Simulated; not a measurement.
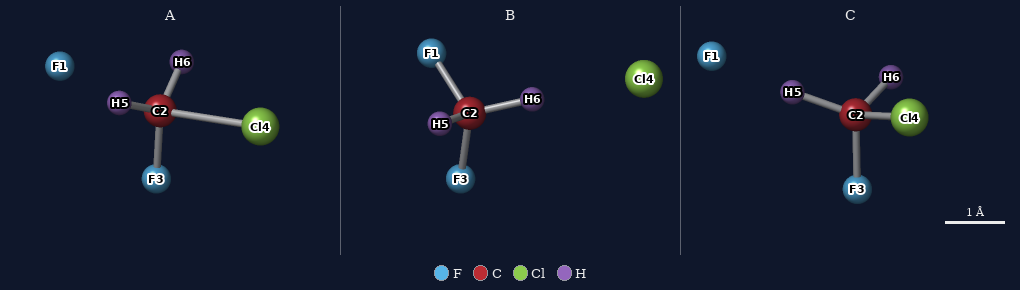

Three geometries of CH2ClF2 (charge −1): a saddle point and the two minima that it joins, in shuffled order. Style: ball-and-stick. Shown at a tilt. Sticks join atoms that are closer than about 1.2 times the sum of their covalent radii (a little more with hydrogen).

Stationary points at PBE0-D4/def2-TZVPD, single-point energies with CCSD(T)/CBS, B3LYP-D4, BLYP-D4, PBE-QIDH (def2-TZVPPD where no basis is named). The energies are electronic, without zero-point or thermal terms, and both ends are the minima reached downhill from the saddle, with any fragments still in contact. CCSD(T)/CBS stands for a frozen-core estimate: MP2 correlation extrapolated from def2-TZVPPD and def2-QZVPPD, CCSD(T) minus MP2 from the smaller set.

### Identify the saddle point and describe the reaction.

Frame A is the saddle point. Counted by bonded pieces, B holds CH₂F₂ + Cl and C holds CH₂ClF + F. From B over the saddle to C, a bond forms: C2–Cl4 (3.39 → 2.09 → 1.81 Å). A bond breaks: F1–C2 (1.37 → 2.09 → 2.65 Å). The saddle has one imaginary mode, 357i cm⁻¹. With CCSD(T)/CBS the barrier is 38.0 kcal/mol from B and 8.2 kcal/mol from C, and C lies 29.8 kcal/mol above B. By Pauling bond orders of the changing bonds the saddle lies closer to C, the higher end, as Hammond's postulate suggests.

```csv
level,barrier from B (kcal/mol),barrier from C (kcal/mol),C less B (kcal/mol)
CCSD(T)/CBS,38.0,8.2,29.8
B3LYP-D4,33.6,5.5,28.0
BLYP-D4,27.3,3.4,23.9
PBE-QIDH,39.2,8.7,30.5
```

Against CCSD(T)/CBS, PBE-QIDH comes closest on the barrier from B (+1.2 kcal/mol) and BLYP-D4 misses most (−10.7 kcal/mol).

Limits of the set-up: the start holds two separate molecules, 2.4 Å apart at their closest, whose relative position is a soft coordinate.

Run times: 12 of the runs behind this (inputs of 6 atoms) took 1.4 to 54 s of wall time each (median 2.7 s), on 4 threads of Arm Neoverse V1. Among them: BLYP-D4/def2-TZVPPD (3 runs), 1.4 to 1.6 s each; B3LYP-D4/def2-TZVPPD (3 runs), 2 to 2.2 s each; PBE0-D4/def2-TZVPD vibrational analysis (3 runs), 51 to 54 s each. Launch command: `dft run in.yaml --threads 4 --pin off --events-out ev --progress --plain --max-ram 9574MiB`. This isn't a like-for-like benchmark. The hosts were shared, and the program was a development build.
